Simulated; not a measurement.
# SnO: crystal structure

SnO in the orthorhombic space group Pmma, with a = 4.502 Å, b = 2.922 Å and c = 5.103 Å. This is the relaxed structure, by PBEsol.

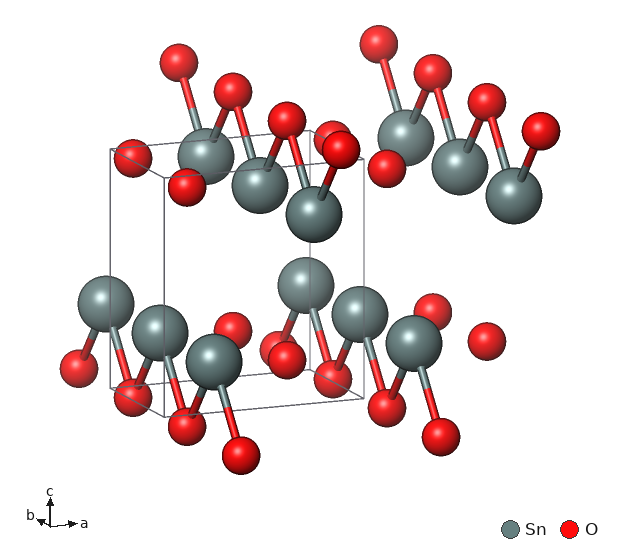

The frame is the conventional cell. Atoms beyond the cell are drawn where they complete the neighbours of those inside.

Each Sn has two O neighbours, 2.23 Å away. Each O is bound to two Sn. The bonds drawn link the atoms into chains.

The conventional cell holds 2 formula units in 67.1 Å³, which makes a density of 6.66 g/cm³. The structure was constructed for the calculation and doesn't come from an experiment.

The run (cell relaxation, PBEsol, SnO, 4 atoms, k-mesh 12×8×8, cutoff 420 eV) took 2.1 min on 4 threads of Arm Neoverse V2, shared host.
